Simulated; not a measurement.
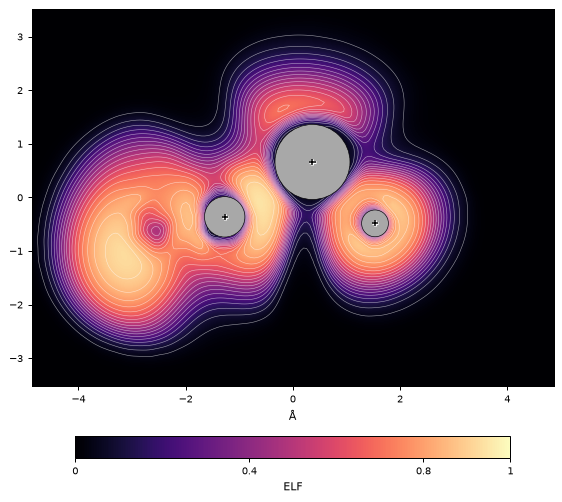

The electron localisation function on a plane through atoms (crosses mark nuclei in the plane; grey discs cover the cores).

Level of theory: isolated molecule in a Gaussian basis; Kohn-Sham density functional theory, functional PBE0.

Candidates:
A. CF$_{2}$SSi (SMILES F[Si](F)=C=S)
B. C$_{6}$H$_{9}$PSi (SMILES P[SiH2]c1ccccc1)
C. C$_{3}$H$_{2}$Al (SMILES [CH2-]C#[C][Al]) (charge −1)

### Which candidate gave the map?

Candidate A: CF$_{2}$SSi on the plane of atoms C1, Si5 and F3, which holds C, F and Si. Si–F (1.63 Å): the ELF peaks at about 0.85 in the valence shell of F, 0.6 Å from its nucleus, and is about 0.50 at the midpoint. C–Si (1.93 Å): the ELF peaks at about 0.95 between the atoms (a shared electron pair).

Cost: 3 timed runs behind this (inputs of 5 to 17 atoms) took 7.2 to 12 s of wall time each, on 1 to 4 threads of Arm Neoverse V1 or Arm Neoverse V2. The hosts were shared, so the times are rough. The program was a development build.
